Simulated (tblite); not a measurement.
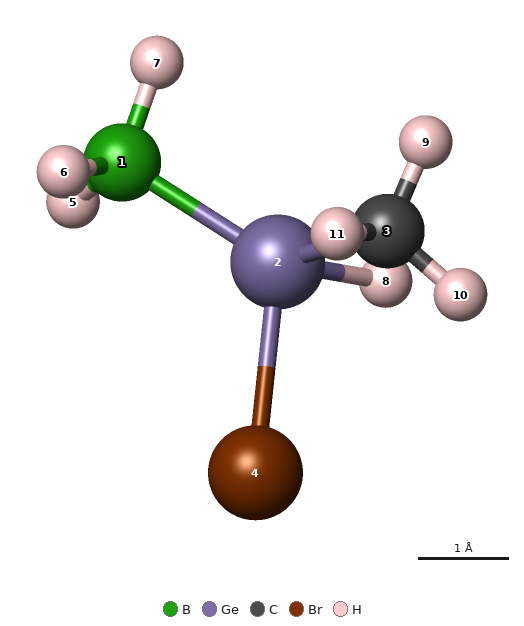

**Figure 1.** The structure as given in the input (ball-and-stick view, seen at a tilt; atoms are numbered from 1 in the order of the input). Sticks mark near contacts. Bond lengths as drawn: Br–Ge 2.40 Å, B–Ge 2.10 Å, B–H 1.20 Å, C–Ge 2.04 Å, C–H 1.09 Å and Ge–H 1.65 Å.

CH7BBrGe (charge −1): molecular dynamics (part 1 of 2)

System: CH7BBrGe, charge −1, SMILES [BH3-][GeH]([CH3])[Br].
Method: GFN2-xTB, R-SCC (tblite 0.8.0).

The geometry was optimised with GFN2-xTB.

Input (xtb_job.py):
```python
# GFN2-xTB molecular dynamics with ASE
import json
import numpy as np
from ase.io import read
from tblite.ase import TBLite
from ase.units import kJ, mol as mol_
from ase.units import Debye
from ase import units
from ase.md.velocitydistribution import MaxwellBoltzmannDistribution, Stationary, ZeroRotation
from ase.md.bussi import Bussi

system = read("input.xyz")
start = system.get_positions()

system.calc = TBLite(method="GFN2-xTB", charge=-1, multiplicity=1, verbosity=0)
MaxwellBoltzmannDistribution(system, temperature_K=150, rng=np.random.default_rng(340))
Stationary(system)
ZeroRotation(system)
dyn = Bussi(system, timestep=0.5 * units.fs, temperature_K=300, taut=100 * units.fs, rng=np.random.default_rng(340), trajectory="md.traj", logfile="-", loginterval=10)
dyn.run(200)
print(f"Potential energy: {system.get_potential_energy() / (kJ / mol_):.6f} kJ/mol")
print(f"Dipole: {np.linalg.norm(system.get_dipole_moment()) / Debye:.4f} D")
for a, q in zip(system, system.get_charges()):
    print(f"{a.symbol}{a.index + 1} {q:+.4f}")
print("Final positions (angstrom):")
for a in system:
    print(f"{a.symbol:<2} {a.x:12.6f} {a.y:12.6f} {a.z:12.6f}")
json.dump(dict(energy=system.get_potential_energy(), forces=system.get_forces().tolist(), dipole=system.get_dipole_moment().tolist(), charges=system.get_charges().tolist(),
               symbols=system.get_chemical_symbols(), start=start.tolist(), final=system.positions.tolist()), open("results.json", "w"))
```

File input.xyz:
```
11

B     -0.876356     1.756637    -0.018928
Ge    -0.265928    -0.192844    -0.503476
C      1.210676    -1.165851     0.522075
Br    -1.914010    -1.931433    -0.360509
H     -1.780270     2.060793    -0.739653
H     -1.193723     1.725584     1.134968
H      0.098714     2.429278    -0.204008
H      0.219553    -0.680434    -2.002020
H      2.150410    -0.632638     0.380034
H      1.355198    -2.195250     0.199728
H      0.995727    -1.173833     1.591778
```

Machine: 1 thread of AMD EPYC (Zen 3), 64 GiB of memory available, shared host.

Run as:
```bash
python xtb_job.py
```

Output:
```
Time[ps]      Etot[eV]     Epot[eV]     Ekin[eV]    T[K]
0.0000        -360.6268    -360.8212       0.1944   136.7
0.0050        -360.6086    -360.7263       0.1177    82.8
0.0100        -360.6101    -360.6998       0.0897    63.1
0.0150        -360.6009    -360.7153       0.1145    80.5
0.0200        -360.6003    -360.7262       0.1259    88.5
0.0250        -360.6066    -360.7210       0.1144    80.5
0.0300        -360.5731    -360.7139       0.1408    99.0
0.0350        -360.5290    -360.6791       0.1500   105.5
0.0400        -360.5380    -360.6589       0.1208    85.0
0.0450        -360.5578    -360.7191       0.1613   113.4
0.0500        -360.5215    -360.6576       0.1361    95.7
0.0550        -360.5296    -360.6853       0.1557   109.5
0.0600        -360.5009    -360.6339       0.1330    93.5
0.0650        -360.4660    -360.6305       0.1645   115.7
0.0700        -360.4387    -360.6219       0.1832   128.8
0.0750        -360.4225    -360.6039       0.1814   127.6
0.0800        -360.4607    -360.5999       0.1392    97.9
0.0850        -360.4793    -360.6178       0.1386    97.4
0.0900        -360.4941    -360.6742       0.1801   126.7
0.0950        -360.4548    -360.6415       0.1867   131.3
0.1000        -360.4268    -360.5783       0.1515   106.5
Potential energy: -34790.519350 kJ/mol
Dipole: 8.4271 D
B1 +0.1922
Ge2 +0.2427
C3 -0.1557
Br4 -0.3646
H5 -0.2036
H6 -0.1896
H7 -0.1959
H8 -0.2784
H9 -0.0220
H10 -0.0055
H11 -0.0196
Final positions (angstrom):
B     -0.746123     1.769810     0.185257
Ge    -0.281122    -0.212804    -0.576452
C      1.177667    -1.017490     0.636219
Br    -1.914528    -1.940969    -0.351898
H     -1.601272     2.194484    -0.503874
H     -1.233106     1.406158     1.175364
H      0.275569     2.308646     0.185371
H      0.315033    -0.642710    -2.183805
H      2.181637    -0.738060     0.387307
H      1.091924    -2.112809     0.696945
H      0.948322    -0.597209     1.629278
```

Trajectory as extended XYZ (Å, eV, eV/Å), 21 frames, from step=0 to step=200:
```
11
Properties=species:S:1:pos:R:3:forces:R:3 step=0 time_fs=0.0 energy=-360.82118 temperature=136.7
B    -0.8764    1.7566   -0.0189   -0.0031   0.0030   0.0027
Ge   -0.2659   -0.1928   -0.5035    0.0007  -0.0024  -0.0029
C     1.2107   -1.1659    0.5221   -0.0004  -0.0024   0.0022
Br   -1.9140   -1.9314   -0.3605    0.0021  -0.0013  -0.0010
H    -1.7803    2.0608   -0.7397    0.0013   0.0008   0.0023
H    -1.1937    1.7256    1.1350    0.0018  -0.0029  -0.0045
H     0.0987    2.4293   -0.2040    0.0008  -0.0011   0.0002
H     0.2195   -0.6804   -2.0020   -0.0010   0.0019   0.0030
H     2.1504   -0.6326    0.3800    0.0006  -0.0003  -0.0028
H     1.3552   -2.1953    0.1997   -0.0021   0.0010   0.0019
H     0.9957   -1.1738    1.5918   -0.0006   0.0037  -0.0010
11
Properties=species:S:1:pos:R:3:forces:R:3 step=10 time_fs=5.0 energy=-360.72626 temperature=82.8
B    -0.8722    1.7827   -0.0050    0.0039  -0.7685  -0.1195
Ge   -0.2649   -0.1965   -0.5072    0.1008   0.1455  -0.3573
C     1.1979   -1.1427    0.5311    0.5275  -0.1273  -0.4987
Br   -1.9148   -1.9328   -0.3601   -0.0126  -0.0001   0.0461
H    -1.7565    2.0369   -0.7504   -0.2401   0.2093   0.1365
H    -1.1231    1.6027    1.1366   -0.3982   0.2602   0.2835
H     0.0804    2.4476   -0.1392    0.4571   0.3084  -0.1678
H     0.2387   -0.7569   -2.0015   -0.0057   0.0525   0.0174
H     2.1801   -0.6878    0.3433   -0.3151   0.3202   0.2891
H     1.3445   -2.1537    0.1618   -0.2921  -0.3083   0.2549
H     0.9747   -1.1428    1.5923    0.1746  -0.0920   0.1158
11
Properties=species:S:1:pos:R:3:forces:R:3 step=20 time_fs=10.0 energy=-360.69979 temperature=63.1
B    -0.8666    1.7946    0.0079    0.4578  -0.3719   0.3058
Ge   -0.2635   -0.1997   -0.5121    0.0496   0.2961  -0.4859
C     1.1927   -1.1227    0.5325   -0.0724  -0.9029   0.0507
Br   -1.9156   -1.9342   -0.3596   -0.0118   0.0369   0.0777
H    -1.7757    2.0573   -0.7258    0.0891   0.1724   0.3278
H    -1.1315    1.5417    1.1803   -0.1278   0.5177  -0.4997
H     0.1317    2.5122   -0.1056   -0.6176  -0.4763  -0.0066
H     0.2566   -0.8216   -1.9961   -0.0270   0.1416   0.0534
H     2.1592   -0.6733    0.3611    0.1893   0.2898   0.0155
H     1.2770   -2.1667    0.1803   -0.0219   0.3138   0.3383
H     0.9896   -1.1294    1.6095    0.0927  -0.0171  -0.1770
11
Properties=species:S:1:pos:R:3:forces:R:3 step=30 time_fs=15.0 energy=-360.71534 temperature=80.5
B    -0.8530    1.7973    0.0264   -0.4310  -0.5808  -0.1006
Ge   -0.2619   -0.2020   -0.5189   -0.1179   0.3995  -0.3888
C     1.1884   -1.1151    0.5345    0.1781   0.3194   0.4793
Br   -1.9165   -1.9355   -0.3589   -0.0258   0.0276   0.0840
H    -1.7856    2.1192   -0.6367   -0.0094   0.0487  -0.1617
H    -1.1765    1.5894    1.1438   -0.0441   0.1140   0.4165
H     0.0819    2.4949   -0.0782    0.4090   0.1482  -0.1060
H     0.2690   -0.8554   -1.9787   -0.0299   0.1845   0.0323
H     2.1524   -0.6068    0.3865   -0.2316  -0.4097  -0.2016
H     1.2069   -2.1513    0.2607    0.5086  -0.4716  -0.3126
H     1.0222   -1.1151    1.6079   -0.2060   0.2203   0.2593
11
Properties=species:S:1:pos:R:3:forces:R:3 step=40 time_fs=20.0 energy=-360.72624 temperature=88.5
B    -0.8475    1.7884    0.0445   -0.5735   0.0020   0.1434
Ge   -0.2607   -0.2031   -0.5269   -0.2806   0.3991  -0.0657
C     1.1853   -1.1074    0.5462   -0.3941  -0.8711   0.6621
Br   -1.9175   -1.9367   -0.3578   -0.0088   0.0466   0.0547
H    -1.7900    2.1915   -0.5777    0.1740  -0.1867  -0.3383
H    -1.2259    1.6710    1.1771    0.3182  -0.1415   0.1052
H     0.1019    2.4931   -0.0722    0.1813  -0.1004  -0.0224
H     0.2744   -0.8454   -1.9546   -0.0253   0.1737  -0.0616
H     2.1223   -0.6107    0.3664    0.4184  -0.0301  -0.2071
H     1.2434   -2.1878    0.2948    0.2589   0.6522   0.0831
H     1.0154   -1.0572    1.6372   -0.0685   0.0563  -0.3535
11
Properties=species:S:1:pos:R:3:forces:R:3 step=50 time_fs=25.0 energy=-360.72100 temperature=80.5
B    -0.8533    1.7789    0.0653    0.1400   0.5220   0.2776
Ge   -0.2604   -0.2029   -0.5352   -0.2970   0.3759   0.2890
C     1.1786   -1.1100    0.5679    0.6089   0.6149  -0.5307
Br   -1.9186   -1.9378   -0.3567    0.0031   0.0352   0.0029
H    -1.7579    2.2230   -0.5898    0.1811  -0.2808  -0.1428
H    -1.2097    1.7220    1.2341    0.3366  -0.2179  -0.4397
H     0.1625    2.4706   -0.0719   -0.4685  -0.4855   0.0803
H     0.2742   -0.7968   -1.9459   -0.0024   0.0696  -0.1900
H     2.1437   -0.6344    0.3114   -0.3668   0.0927   0.2801
H     1.3371   -2.1426    0.3341   -0.1989  -0.6935   0.0339
H     0.9914   -0.9826    1.6218    0.0640  -0.0327   0.3393
11
Properties=species:S:1:pos:R:3:forces:R:3 step=60 time_fs=30.0 energy=-360.71386 temperature=99.0
B    -0.8576    1.7781    0.0918    0.2108  -0.3480  -0.6548
Ge   -0.2611   -0.2014   -0.5432   -0.3212   0.1690   0.4856
C     1.1810   -1.1072    0.5835    0.1847  -0.5058  -0.2072
Br   -1.9197   -1.9389   -0.3554    0.0154  -0.0128  -0.0608
H    -1.6889    2.1932   -0.6427   -0.2699  -0.0471   0.0007
H    -1.1236    1.7227    1.2226   -0.3746  -0.2252   0.5585
H     0.1502    2.3524   -0.0587    0.6443   0.4175  -0.1337
H     0.2737   -0.7273   -1.9813    0.0244  -0.0647  -0.1603
H     2.1139   -0.6297    0.3067    0.2160   0.3614   0.1555
H     1.3868   -2.1836    0.3999   -0.5061   0.4945   0.2987
H     0.9836   -0.9160    1.6474    0.1762  -0.2390  -0.2822
11
Properties=species:S:1:pos:R:3:forces:R:3 step=70 time_fs=35.0 energy=-360.67905 temperature=105.5
B    -0.8556    1.7718    0.1104    0.8747  -0.3424  -0.3409
Ge   -0.2629   -0.1990   -0.5506   -0.1994  -0.0187   0.5152
C     1.1891   -1.1085    0.5957    0.0978   0.8471  -0.1438
Br   -1.9209   -1.9402   -0.3541    0.0399  -0.0381  -0.1077
H    -1.6604    2.1436   -0.6933   -0.0878   0.1107   0.4562
H    -1.0959    1.6730    1.2873   -0.2658   0.0376  -0.4607
H     0.2351    2.2872   -0.0646   -0.3399   0.1982   0.0853
H     0.2772   -0.6619   -2.0576   -0.0270  -0.1067   0.0931
H     2.1063   -0.5587    0.3433   -0.0159  -0.3855  -0.0122
H     1.3396   -2.1690    0.5266    0.1270  -0.3874  -0.3024
H     1.0063   -0.8863    1.6419   -0.2037   0.0852   0.2177
11
Properties=species:S:1:pos:R:3:forces:R:3 step=80 time_fs=40.0 energy=-360.65885 temperature=85.0
B    -0.8363    1.7575    0.1205    0.8765  -0.3568  -0.3103
Ge   -0.2655   -0.1967   -0.5564   -0.0394  -0.1252   0.4529
C     1.1980   -1.0985    0.6065   -0.3859   0.1246   0.4093
Br   -1.9219   -1.9416   -0.3531    0.0812  -0.0211  -0.1235
H    -1.6592    2.1203   -0.6537   -0.1193   0.2560   0.2103
H    -1.1307    1.6269    1.2779   -0.0511   0.0943  -0.3238
H     0.2668    2.2768   -0.0548   -0.5986   0.1225   0.2025
H     0.2752   -0.6211   -2.1151   -0.0521  -0.1341   0.2360
H     2.1131   -0.5586    0.3756    0.2505  -0.4078  -0.1587
H     1.3061   -2.1915    0.5979    0.2088   0.4044  -0.3854
H     0.9918   -0.8467    1.6587   -0.1706   0.0432  -0.2094
11
Properties=species:S:1:pos:R:3:forces:R:3 step=90 time_fs=45.0 energy=-360.71910 temperature=113.4
B    -0.8016    1.7352    0.1224   -0.6706  -0.4254  -0.5983
Ge   -0.2681   -0.1948   -0.5606    0.1374  -0.0937   0.3373
C     1.2002   -1.0835    0.6226   -0.1867   0.2459  -0.2755
Br   -1.9227   -1.9430   -0.3525    0.1279   0.0290  -0.1160
H    -1.6828    2.1511   -0.5682    0.0170   0.0906  -0.1635
H    -1.1830    1.5965    1.2183    0.0223  -0.1186   0.6119
H     0.1971    2.3098   -0.0050    0.6535   0.5366   0.0349
H     0.2617   -0.6126   -2.1194   -0.0426  -0.1556   0.2118
H     2.1676   -0.6444    0.3773   -0.0384   0.0680   0.0422
H     1.3149   -2.1616    0.5847   -0.1344  -0.1193  -0.0731
H     0.9425   -0.7973    1.6447    0.1145  -0.0574  -0.0117
11
Properties=species:S:1:pos:R:3:forces:R:3 step=100 time_fs=50.0 energy=-360.65762 temperature=95.7
B    -0.7769    1.7060    0.1135   -0.6123   0.7468   0.4170
Ge   -0.2703   -0.1931   -0.5637    0.3475   0.0229   0.3746
C     1.1987   -1.0642    0.6332    0.1614  -0.0654  -0.9286
Br   -1.9232   -1.9444   -0.3523    0.1793   0.1360  -0.0886
H    -1.6965    2.2015   -0.5118    0.3620  -0.2428  -0.1388
H    -1.2159    1.5444    1.2558    0.5318  -0.0305  -0.4041
H     0.2160    2.4324    0.0630   -0.4071  -0.5757   0.0614
H     0.2372   -0.6420   -2.0728   -0.0125  -0.1395   0.0579
H     2.2139   -0.7164    0.3877   -0.4097   0.3651   0.1754
H     1.2919   -2.1470    0.5512   -0.3922  -0.0715   0.2236
H     0.9157   -0.7594    1.6322    0.2517  -0.1453   0.2501
```

Cost: the tblite run behind this (11 atoms in its input) took 1.5 s of wall time on one thread of AMD EPYC 7R13 (Zen 3). The machine was shared, so the time is rough.
